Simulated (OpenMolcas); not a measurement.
# Ho³⁺ with 6 ligands (iodide): CASSCF levels and susceptibility

Which state of Ho³⁺ lies lowest among these ligands, how large is the field, and what χT follows?

Method: state-averaged CASSCF, spin-orbit coupling by RASSI with atomic mean-field integrals. Code: OpenMolcas 26.06.

### 1 What is computed

* Species: Ho³⁺ (holmium, Z = 67, 64 electrons)
* Basis: ANO-RCC-VTZP [8s7p5d3f2g1h], 362 functions with the ligands
* Scalar Hamiltonian: DKH2, point nucleus
* Inactive shells: 1s 2s 2p 3s 3p 3d 4s 4p 4d 5s 5p of the metal, and all ligand shells
* Active space: 10 electrons in 7 orbitals (4f)
* Some configurations of this space: 4f10
* Orbitals: optimised for the highest spin of each parity, averaged over all roots

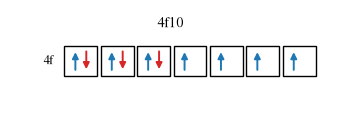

Outer shells as boxes.

Ho³⁺ is taken with 6 ligands (iodide) in octahedron coordination (Oh) at 3.13 Å. A charge of +0.5 e stands 2.8 Å behind each ligand. Ligand basis ANO-RCC-VDZP. The distances are assumed, not relaxed.

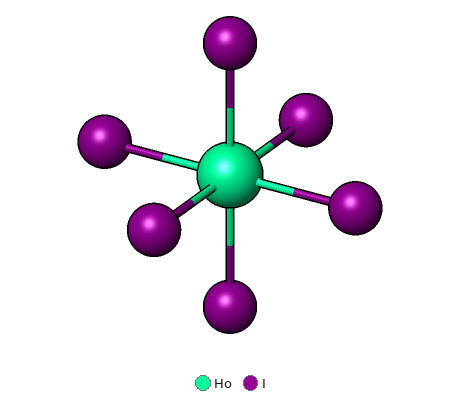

The cluster treated with basis functions (holmium green, iodine purple); what lies farther out is not drawn.

```xyz
7

Ho    0.0000    0.0000    0.0000
I     3.1300    0.0000    0.0000
I     0.0000    3.1300    0.0000
I    -3.1300    0.0000    0.0000
I     0.0000   -3.1300    0.0000
I     0.0000    0.0000    3.1300
I     0.0000    0.0000   -3.1300
```

The work runs as a chain of OpenMolcas steps in one folder; each step below is one input file. Labels, J, g values, rates, χT and fits are worked out afterwards by a script from the matrices that RASSI stores. The input lists half of the charges; inversion (Group=XYZ) makes the rest.

### 2 Basis and integrals

Input file a.inp:

```
&GATEWAY
Coord
7

Ho 0.0 0.0 0.0
I 3.130000 0.000000 0.000000
I 0.000000 3.130000 0.000000
I -3.130000 0.000000 0.000000
I 0.000000 -3.130000 0.000000
I 0.000000 0.000000 3.130000
I 0.000000 0.000000 -3.130000
Basis=Ho.ANO-RCC-VTZP,I.ANO-RCC-VDZP
Group=XYZ
NoMove
AngMom=0.0 0.0 0.0
AMFI
RICD
XField
3 Angstrom 0
5.930000 0.000000 0.000000 0.500000
0.000000 5.930000 0.000000 0.500000
0.000000 0.000000 5.930000 0.500000
&SEWARD
```

Run with:

```sh
> OMP_NUM_THREADS=1 MOLCAS_MEM=2457 MOLCAS_PROJECT=a pymolcas a.inp > a.log
```

What it wrote:

```text
Basis set label: HO.ANO-RCC...8S7P5D3F2G1H.

      Electronic valence basis set:
      ------------------
      Associated Effective Charge  67.000000 au
      Associated Actual Charge     67.000000 au
      Nuclear Model: Point charge

      Shell  nPrim  nBasis  Cartesian Spherical Contaminant
         s      25       8        X
         p      22       7        X
         d      15       5                 X
         f      11       3                 X
         g       4       2                 X
         h       2       1                 X
                  Relativistic Douglas-Kroll-Hess integrals:
                    - DKH order of Hamiltonian: 2
                    - DKH order of Properties : 0
                  Atomic mean-field integrals
```

### 3 Reference wave functions, quintets of even parity, 35 roots

Input file a.inp:

```
&RASSCF
FileOrb=start.orb
Symmetry=1
Spin=5
nActEl=10 0 0
Inactive=96 93
Ras2=0 7
CIRoot=35 35 1
SDav=35
CIMx=300
Iter=150 100
PrWF=0.3
OrbListing=Nothing
MaxOrb=0
LevShft=1.0
>>> COPY $Project.JobIph JOB001
```

Run with:

```sh
> OMP_NUM_THREADS=1 MOLCAS_MEM=2457 MOLCAS_PROJECT=a pymolcas a.inp > a.log
```

start.orb holds start orbitals that the driver prepared beforehand, or those of the step before.

What it wrote:

```text
Wave function specifications:
      -----------------------------

      Number of closed shell electrons         378
      Number of electrons in active shells      10
      Max number of holes in RAS1 space          0
      Max nr of electrons in RAS3 space          0
      Number of inactive orbitals              189
      Number of active orbitals                  7
      Number of secondary orbitals             166
      Spin quantum number                      2.0
      State symmetry                             1
Orbital specifications:
      -----------------------

      Symmetry species                           1   2
                                                ag  au
      Frozen orbitals                            0   0
      Inactive orbitals                         96  93
      Active orbitals                            0   7
      RAS1 orbitals                              0   0
      RAS2 orbitals                              0   7
      RAS3 orbitals                              0   0
      Secondary orbitals                        84  82
      Deleted orbitals                           0   0
      Number of basis functions                180 182
      Number of CSFs                            35
      Number of root(s) required                35
      Iter CI   SX   CI       RASSCF       Energy    max ROT     max BLB   max BLB  Level Ln srch  Step   QN
          iter iter root      energy       change     param      element    value   shift minimum  type update
 Nr of preliminary CI iterations:   1
      Total energies have been shifted. Add               -55000.00 au
        1   1   12    0  -270.85834202    0.00E+00  -4.29E-02   97 104 2  3.00E-01*  1.73   0.00    SX    NO
        2   1   13    0  -271.13792323   -2.80E-01*  3.80E-02   12 129 1 -1.51E-01*  1.26   0.00    SX    NO
        3   1   12    0  -271.24931674   -1.11E-01*  2.84E-02   86  99 1  1.06E-01*  1.36   0.00    SX    NO
        4   1   12    0  -271.29360533   -4.43E-02*  2.21E-02   86  99 1  7.65E-02*  1.19   0.00    SX    NO
        5   1   12    0  -271.31506747   -2.15E-02* -2.98E-02   86  99 1  5.73E-02*  1.24   1.26    QN   YES
        6   1   11    0  -271.32991781   -1.49E-02*  1.50E-02   86  99 1  2.50E-02*  1.19   1.55    LS   YES
        7   1   11    0  -271.33208510   -2.17E-03* -4.10E-03   12 129 1  1.32E-02*  1.16   1.08    QN   YES
        8   1   11    0  -271.33351054   -1.43E-03* -4.24E-03   21 108 2 -9.12E-03*  1.16   2.07    LS   YES
        9   1   11    0  -271.33402676   -5.16E-04*  2.14E-03   12 129 1 -1.11E-02*  1.15   1.03    QN   YES
       10   1   10    0  -271.33433867   -3.12E-04*  1.23E-03   12 129 1 -3.36E-03*  1.16   1.58    LS   YES
        ...
       21   1    6    0  -271.33445772   -2.27E-08*  4.95E-05   28  97 1 -2.30E-05   1.16   2.50    LS   YES
       22   1    7    0  -271.33445769    2.69E-08*  2.88E-05   15 132 1  1.35E-04*  1.16   0.17    LS   YES
       23   1    6    0  -271.33445772   -3.00E-08*  7.88E-06   15 132 1  6.94E-05   1.16   1.18    QN   YES
       24   1    6    0  -271.33445773   -6.49E-09   1.18E-05   15 132 1  2.53E-05   1.16   2.50    LS   YES
      Convergence after 24 iterations
       25   1    6    0  -271.33445772    5.68E-09   1.18E-05   15 132 1 -4.09E-05   1.16   2.50    LS   YES
      Natural orbitals and occupation numbers for root  1
      sym 2:   1.836800   1.000000   1.163200   1.163200   1.163200   1.836800   1.836800
      Natural orbitals and occupation numbers for root  2
      sym 2:   1.577130   1.657985   1.423330   1.018095   1.422835   1.324087   1.576539
      Natural orbitals and occupation numbers for root  3
      sym 2:   1.659139   1.577129   1.018165   1.424225   1.422751   1.323190   1.575402
::    RASSCF root number  1 Total energy: -55271.41586478
::    RASSCF root number  2 Total energy: -55271.41574324
::    RASSCF root number  3 Total energy: -55271.41574324
::    RASSCF root number  4 Total energy: -55271.41574324
::    RASSCF root number  5 Total energy: -55271.41564581
::    RASSCF root number  6 Total energy: -55271.41564581
::    RASSCF root number  7 Total energy: -55271.41543235
::    RASSCF root number  8 Total energy: -55271.41543235
::    RASSCF root number  9 Total energy: -55271.41543235
::    RASSCF root number 10 Total energy: -55271.41540208
::    RASSCF root number 11 Total energy: -55271.41536562
::    RASSCF root number 12 Total energy: -55271.41536562
::    RASSCF root number 13 Total energy: -55271.41536562
::    RASSCF root number 14 Total energy: -55271.33458623
::    RASSCF root number 15 Total energy: -55271.33458623
::    RASSCF root number 16 Total energy: -55271.33458623
::    RASSCF root number 17 Total energy: -55271.33445936
::    RASSCF root number 18 Total energy: -55271.33437755
::    RASSCF root number 19 Total energy: -55271.33437755
::    RASSCF root number 20 Total energy: -55271.33437755
::    RASSCF root number 21 Total energy: -55271.33431851
::    RASSCF root number 22 Total energy: -55271.28846554
::    RASSCF root number 23 Total energy: -55271.28846554
::    RASSCF root number 24 Total energy: -55271.28846554
::    RASSCF root number 25 Total energy: -55271.28816187
::    RASSCF root number 26 Total energy: -55271.28816187
::    RASSCF root number 27 Total energy: -55271.28791759
::    RASSCF root number 28 Total energy: -55271.28791759
::    RASSCF root number 29 Total energy: -55271.28791759
::    RASSCF root number 30 Total energy: -55271.28757823
```

### 4 CASSCF: triplets of even parity, 162 roots

Input file a.inp:

```
&RASSCF
FileOrb=start.orb
Symmetry=1
Spin=3
nActEl=10 0 0
Inactive=96 93
Ras2=0 7
CIRoot=162 162 1
SDav=210
CIMx=300
Iter=150 100
PrWF=0.3
OrbListing=Nothing
MaxOrb=0
CIOnly
LevShft=1.0
>>> COPY $Project.JobIph JOB002
```

Run with:

```sh
> OMP_NUM_THREADS=1 MOLCAS_MEM=2457 MOLCAS_PROJECT=a pymolcas a.inp > a.log
```

What it wrote:

```text
Wave function specifications:
      -----------------------------

      Number of closed shell electrons         378
      Number of electrons in active shells      10
      Max number of holes in RAS1 space          0
      Max nr of electrons in RAS3 space          0
      Number of inactive orbitals              189
      Number of active orbitals                  7
      Number of secondary orbitals             166
      Spin quantum number                      1.0
      State symmetry                             1
Orbital specifications:
      -----------------------

      Symmetry species                           1   2
                                                ag  au
      Frozen orbitals                            0   0
      Inactive orbitals                         96  93
      Active orbitals                            0   7
      RAS1 orbitals                              0   0
      RAS2 orbitals                              0   7
      RAS3 orbitals                              0   0
      Secondary orbitals                        84  82
      Deleted orbitals                           0   0
      Number of basis functions                180 182
      Number of CSFs                           210
      Number of root(s) required               162
      Iter CI   SX   CI       RASSCF       Energy    max ROT     max BLB   max BLB  Level Ln srch  Step   QN
          iter iter root      energy       change     param      element    value   shift minimum  type update
 Nr of preliminary CI iterations:   1
        1   1    0    0-55271.22419802    0.00E+00   0.00E+00   98 105 2 -9.74E-03*  0.00   0.00    SX    NO
      Natural orbitals and occupation numbers for root  1
      sym 2:   1.440795   1.408165   1.428565   1.443341   1.444366   1.427096   1.407673
      Natural orbitals and occupation numbers for root  2
      sym 2:   1.407568   1.443364   1.444461   1.408102   1.428559   1.427097   1.440848
      Natural orbitals and occupation numbers for root  3
      sym 2:   1.444653   1.427097   1.406859   1.428568   1.406900   1.441354   1.444567
::    RASSCF root number  1 Total energy: -55271.31893329
::    RASSCF root number  2 Total energy: -55271.31893329
::    RASSCF root number  3 Total energy: -55271.31893329
::    RASSCF root number  4 Total energy: -55271.31893206
::    RASSCF root number  5 Total energy: -55271.31893206
::    RASSCF root number  6 Total energy: -55271.31893206
::    RASSCF root number  7 Total energy: -55271.31888495
::    RASSCF root number  8 Total energy: -55271.31888054
::    RASSCF root number  9 Total energy: -55271.31888054
::    RASSCF root number 10 Total energy: -55271.31888054
::    RASSCF root number 11 Total energy: -55271.31887748
::    RASSCF root number 12 Total energy: -55271.31887748
::    RASSCF root number 13 Total energy: -55271.31886666
::    RASSCF root number 14 Total energy: -55271.31886666
::    RASSCF root number 15 Total energy: -55271.31886666
::    RASSCF root number 16 Total energy: -55271.29206708
::    RASSCF root number 17 Total energy: -55271.29206708
::    RASSCF root number 18 Total energy: -55271.29206708
::    RASSCF root number 19 Total energy: -55271.29206649
::    RASSCF root number 20 Total energy: -55271.29206649
::    RASSCF root number 21 Total energy: -55271.29206649
::    RASSCF root number 22 Total energy: -55271.29183853
::    RASSCF root number 23 Total energy: -55271.29183853
::    RASSCF root number 24 Total energy: -55271.29181088
::    RASSCF root number 25 Total energy: -55271.29181088
::    RASSCF root number 26 Total energy: -55271.29181088
::    RASSCF root number 27 Total energy: -55271.28181373
::    RASSCF root number 28 Total energy: -55271.28181373
::    RASSCF root number 29 Total energy: -55271.28177663
::    RASSCF root number 30 Total energy: -55271.28177663
```

CIOnly: the orbitals of an earlier block are kept, and only the CI is solved.

### 5 Reference wave functions, singlets of even parity, 162 roots

Input file a.inp:

```
&RASSCF
FileOrb=start.orb
Symmetry=1
Spin=1
nActEl=10 0 0
Inactive=96 93
Ras2=0 7
CIRoot=162 162 1
SDav=196
CIMx=300
Iter=150 100
PrWF=0.3
OrbListing=Nothing
MaxOrb=0
CIOnly
LevShft=1.0
>>> COPY $Project.JobIph JOB003
```

What it wrote:

```text
Wave function specifications:
      -----------------------------

      Number of closed shell electrons         378
      Number of electrons in active shells      10
      Max number of holes in RAS1 space          0
      Max nr of electrons in RAS3 space          0
      Number of inactive orbitals              189
      Number of active orbitals                  7
      Number of secondary orbitals             166
      Spin quantum number                      0.0
      State symmetry                             1
Orbital specifications:
      -----------------------

      Symmetry species                           1   2
                                                ag  au
      Frozen orbitals                            0   0
      Inactive orbitals                         96  93
      Active orbitals                            0   7
      RAS1 orbitals                              0   0
      RAS2 orbitals                              0   7
      RAS3 orbitals                              0   0
      Secondary orbitals                        84  82
      Deleted orbitals                           0   0
      Number of basis functions                180 182
      Number of CSFs                           196
      Number of root(s) required               162
      Iter CI   SX   CI       RASSCF       Energy    max ROT     max BLB   max BLB  Level Ln srch  Step   QN
          iter iter root      energy       change     param      element    value   shift minimum  type update
 Nr of preliminary CI iterations:   1
        1   1    0    0-55271.14243450    0.00E+00   0.00E+00   98 105 2 -1.69E-02*  0.00   0.00    SX    NO
      Natural orbitals and occupation numbers for root  1
      sym 2:   1.727575   1.117594   1.316958   1.274541   1.633520   1.653670   1.276142
      Natural orbitals and occupation numbers for root  2
      sym 2:   1.647913   1.116428   1.277181   1.282251   1.314015   1.760389   1.601822
      Natural orbitals and occupation numbers for root  3
      sym 2:   1.646680   1.116487   1.282286   1.314175   1.276649   1.759304   1.604419
::    RASSCF root number  1 Total energy: -55271.25994936
::    RASSCF root number  2 Total energy: -55271.25994936
::    RASSCF root number  3 Total energy: -55271.25994936
::    RASSCF root number  4 Total energy: -55271.25989052
::    RASSCF root number  5 Total energy: -55271.25989052
::    RASSCF root number  6 Total energy: -55271.25983615
::    RASSCF root number  7 Total energy: -55271.25983615
::    RASSCF root number  8 Total energy: -55271.25983615
::    RASSCF root number  9 Total energy: -55271.25982336
::    RASSCF root number 10 Total energy: -55271.25982336
::    RASSCF root number 11 Total energy: -55271.25982336
::    RASSCF root number 12 Total energy: -55271.25976578
::    RASSCF root number 13 Total energy: -55271.25966426
::    RASSCF root number 14 Total energy: -55271.25966426
::    RASSCF root number 15 Total energy: -55271.25966426
::    RASSCF root number 16 Total energy: -55271.25965261
::    RASSCF root number 17 Total energy: -55271.25965260
::    RASSCF root number 18 Total energy: -55271.24233523
::    RASSCF root number 19 Total energy: -55271.24233523
::    RASSCF root number 20 Total energy: -55271.24233523
::    RASSCF root number 21 Total energy: -55271.24195794
::    RASSCF root number 22 Total energy: -55271.24195794
::    RASSCF root number 23 Total energy: -55271.22906564
::    RASSCF root number 24 Total energy: -55271.22880258
::    RASSCF root number 25 Total energy: -55271.22880258
::    RASSCF root number 26 Total energy: -55271.22880258
::    RASSCF root number 27 Total energy: -55271.22860614
::    RASSCF root number 28 Total energy: -55271.22860614
::    RASSCF root number 29 Total energy: -55271.22826436
::    RASSCF root number 30 Total energy: -55271.22826436
```

CIOnly: the orbitals of an earlier block are kept, and only the CI is solved.

(Continued in part 2 of 2.)

Cost: the OpenMolcas run behind this (7 atoms in its input) took 9.7 min (wall time) on one thread of Arm Neoverse V2. The host was shared with other jobs, which can slow a run.
